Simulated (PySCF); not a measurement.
CH$_{8}$OSi$_{2}$

Input file:

```
{"job": {"kind": "nmr", "xc": "PBE0", "basis": "pcSseg-1", "pop": true}, "charge": 0, "multiplicity": 1}
C      1.657053    -0.780639    -0.552311
Si     0.703464     0.431185     0.554026
Si    -1.463821     0.670215    -0.201963
O     -2.295724     1.710400     0.741090
H      1.697988    -0.429956    -1.579647
H      1.186990    -1.759933    -0.561236
H      2.678686    -0.910479    -0.208764
H      1.465218     1.697933     0.574208
H      0.799439    -0.068251     1.937123
H     -2.321679    -0.505393    -0.072699
H     -1.538814     1.144208    -1.594597
H     -2.029445     2.615857     0.866031
```

Run with:

```sh
OMP_NUM_THREADS=1 python probes_run.py task.json out
```

Geometry: GFN2-xTB, dihedral held.

The calculation used PBE0/pcSseg-1, SCF density, gas phase, non-relativistic (PySCF).

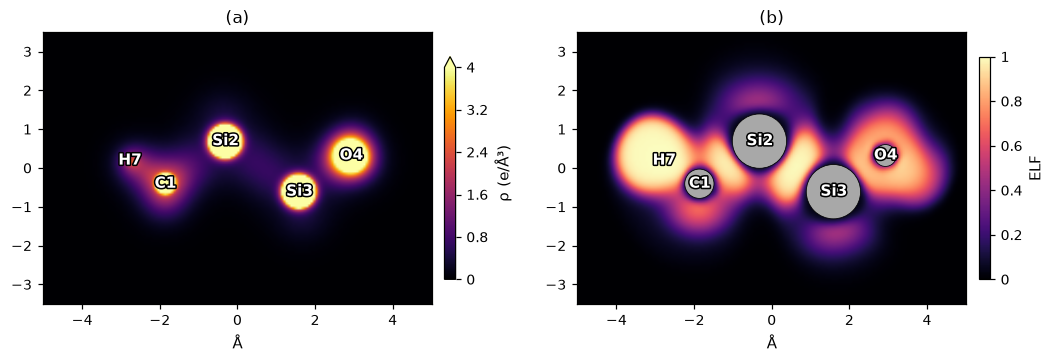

Figure 1. (a) total electron density; (b) ELF on the plane of atoms Si2, C1 and H7. Grey discs cover the atomic cores in the ELF map.

Describe what can be read from this map.

Answer. The plane passes through C, Si, O and H nuclei. Si–O (1.63 Å): the density is about 1.1 e/Å³ at the midpoint; the ELF peaks at about 0.85 between the atoms, as expected for a shared but strongly polarised pair. C–Si (1.90 Å): ρ at the midpoint is about 0.9 e/Å³; the ELF peaks at about 0.95 between the atoms: a covalent bond. Si–Si (2.31 Å): the density is about 0.7 e/Å³ at the midpoint; the ELF peaks at about 1 between the atoms (a shared electron pair). C–H (1.09 Å): ρ is about 2 e/Å³ halfway; the ELF climbs to about 1 towards the hydrogen, as it does in any bond to H (an ordinary covalent bond to hydrogen). The ELF also peaks beside O4, away from the bonds: lone-pair regions.

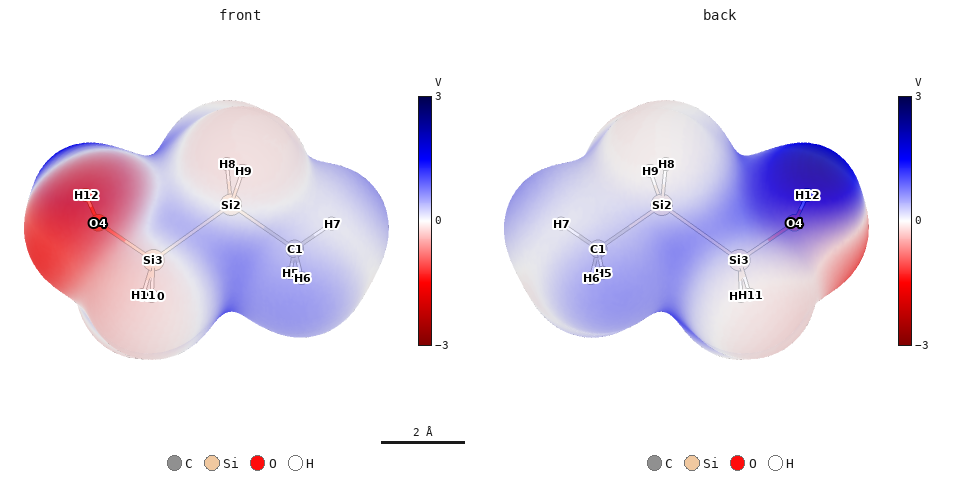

Figure 2. The electrostatic potential painted on the density surface at 0.001 e/bohr³, seen from the front and from behind; the colour scale runs from red (negative) to blue (positive).

Which sites attract a positive test charge, and which a negative one?

Answer. A positive charge is drawn to the negative regions and a negative charge to the positive ones. The most negative region (about −1.3 V, or −30 kcal/mol for a unit charge) lies over O4, the most positive (about +2.0 V, or +46 kcal/mol for a unit charge) over H12. O4 is a likely acceptor of a hydrogen bond.

The PBE0/pcSseg-1 NMR shielding run behind this (12 atoms in its input) took 13 s (wall time) on one thread (processor not recorded).
